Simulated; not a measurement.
# Calculations on Si2H5OF

**1. Relaxation**

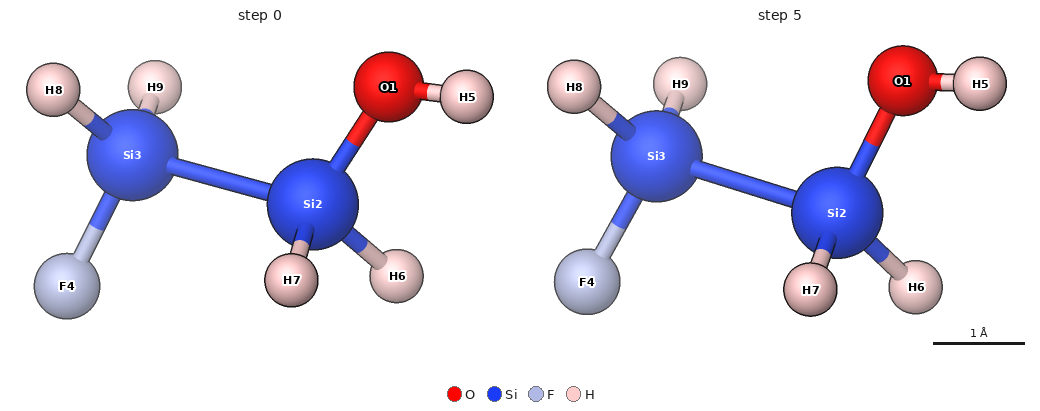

The structure of Si₂H₅OF before (left) and after (right) a relaxation, at one scale.

A ball-and-stick model, seen at a tilt.

The run was meant to prepare an end point of a later path (torsion) calculation, from a guessed geometry; whether the relaxed structure still is that end point isn't judged here.

The calculation used an electronic-structure code, RKS B3LYP-D4/def2-SVP.

The input:
```yaml
crystal:
  periodic: [false, false, false]
  atoms:
    - { symbol: O, position_ang: [-0.2368, 1.6053, -1.1021] }
    - { symbol: Si, position_ang: [0.5868, 0.5803, -0.1847] }
    - { symbol: Si, position_ang: [-0.7023, -1.2253, 0.5341] }
    - { symbol: F, position_ang: [0.3049, -2.2054, 1.4338] }
    - { symbol: H, position_ang: [0.2059, 2.4151, -1.4586] }
    - { symbol: H, position_ang: [1.7443, 0.1574, -1.0093] }
    - { symbol: H, position_ang: [1.1657, 1.3604, 0.9621] }
    - { symbol: H, position_ang: [-1.7787, -0.7522, 1.3729] }
    - { symbol: H, position_ang: [-1.2012, -1.9818, -0.5653] }
basis:
  gaussian: { orbitals: def2-SVP }
hamiltonian:
  xc: b3lyp
  dispersion: d4
relax:
  f_tol: 0.015
  max_steps: 40
output:
  orbitals: {}
```

Run as
```bash
dft run input.yaml --threads 1 --pin off --max-ram 2048MiB --backend cpu --events-out ev --progress --plain --runs-dir out
```

> What changed between the two?

The atom that moves furthest after the best rigid fit is H5 (0.17 Å). By element the largest moves are H 0.17 Å, Si 0.11 Å, O 0.10 Å, F 0.05 Å. Some distances before and after: O1–Si2 1.603 → 1.676 Å, Si3–H9 1.425 → 1.491 Å, Si3–H8 1.444 → 1.491 Å, Si3–F4 1.669 → 1.638 Å. Bond angles that change, for instance: O1–Si2–Si3 112.8° → 104.5°, O1–Si2–H6 105.4° → 112.1°, O1–Si2–H7 107.6° → 112.1°. After 5 geometry steps the energy has fallen by 6.50 kcal/mol. Largest force component: 2.5 eV/Å at the start, 0.0092 eV/Å at the end. The run took 29 s on 1 thread of Intel(R) Xeon(R) Platinum 8488C (Sapphire Rapids) (shared host), peak memory 0.18 GiB.

**2. Relaxation**

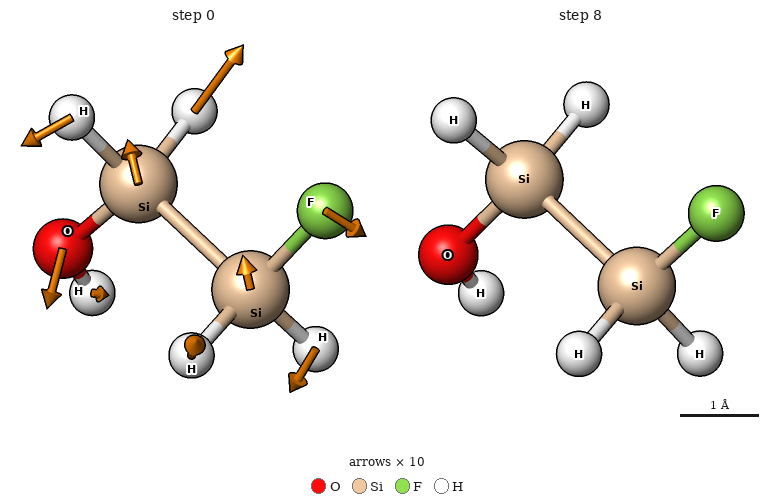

The structure of Si2H5OF before (left) and after (right) a relaxation, at one scale. The orange arrows give the displacements, 10 times their true length.

A ball-and-stick model, seen from a free direction.

The run was meant to prepare an end point of a later path (torsion) calculation, from a guessed geometry; whether the relaxed structure still is that end point isn't judged here.

All numbers below come from RKS B3LYP-D4/def2-SVP.

Input
```yaml
crystal:
  periodic: [false, false, false]
  atoms:
    - { symbol: O, position_ang: [-0.2368, 1.6053, -1.1021] }
    - { symbol: Si, position_ang: [0.5868, 0.5803, -0.1847] }
    - { symbol: Si, position_ang: [2.42425, -0.34182, -1.28567] }
    - { symbol: F, position_ang: [3.18635, -1.34362, -0.19017] }
    - { symbol: H, position_ang: [0.2059, 2.4151, -1.4586] }
    - { symbol: H, position_ang: [0.97708, 1.35518, 1.01774] }
    - { symbol: H, position_ang: [-0.37367, -0.46924, 0.29985] }
    - { symbol: H, position_ang: [1.97431, -1.12489, -2.41279] }
    - { symbol: H, position_ang: [3.34772, 0.66353, -1.69352] }
basis:
  gaussian: { orbitals: def2-SVP }
hamiltonian:
  xc: b3lyp
  dispersion: d4
relax:
  f_tol: 0.015
  max_steps: 40
output:
  orbitals: {}
```

Launched with:
```bash
dft run input.yaml --threads 1 --pin off --max-ram 2048MiB --backend cpu --events-out ev --progress --plain --runs-dir out
```

What changed between the two?

After 8 geometry steps the energy has fallen by 5.98 kcal/mol. The largest force component goes from 2.5 to 0.0059 eV/Å. The largest move after the best rigid fit is that of H6, 0.12 Å. Largest moves by element: H 0.12 Å, O 0.08 Å, F 0.07 Å, Si 0.06 Å. Near-neighbour distances that change, for instance: O1–Si2 1.603 → 1.677 Å, Si3–H9 1.425 → 1.495 Å, Si3–H8 1.444 → 1.492 Å, Si3–F4 1.669 → 1.638 Å. Bond angles that change, for instance: O1–Si2–H6 105.4° → 112.2°, O1–Si2–Si3 112.8° → 108.9°, H6–Si2–H7 105.8° → 109.0°.

**3. Path**

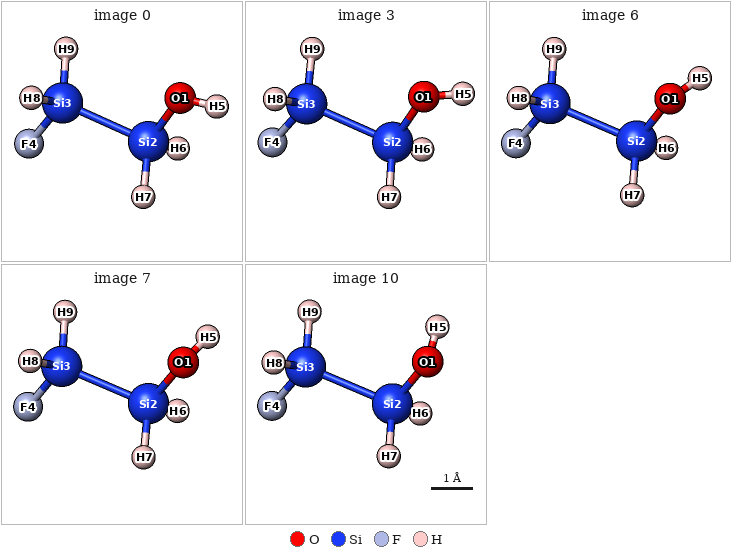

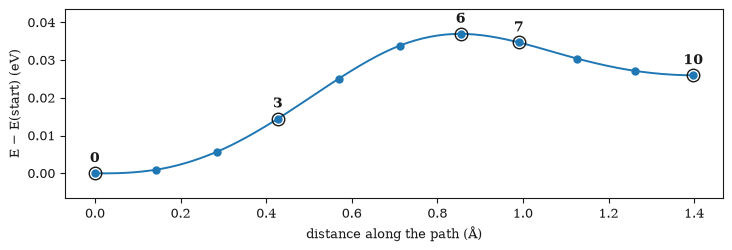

NEB run on Si$_{2}$H$_{5}$OF. Images are numbered from 0 (start) to 10 (end). The picture is a ball-and-stick view, seen at a tilt.

These are results of RKS B3LYP-D4/def2-SVP, not measurements. Set-up: 9 movable images; climbing image; force threshold 0.03 eV/Å; iteration limit 29; starting path through a guess of the saddle point.

Describe the mechanism and the energy profile.

Forward barrier 0.037 eV, backward barrier 0.011 eV, with image 6 at the top; the reaction energy is +0.026 eV. The motion is a rotation about the O1–Si2 bond by about 115°. No bond forms or breaks between the ends. Among the angles between lasting bonds that change up to the highest image: O1–Si2–H7 112.1° → 109.1°, O1–Si2–Si3 104.5° → 107.2°. The band is converged. At the top, the vibrational analysis gives one imaginary mode (211i cm⁻¹), as a transition state must have.
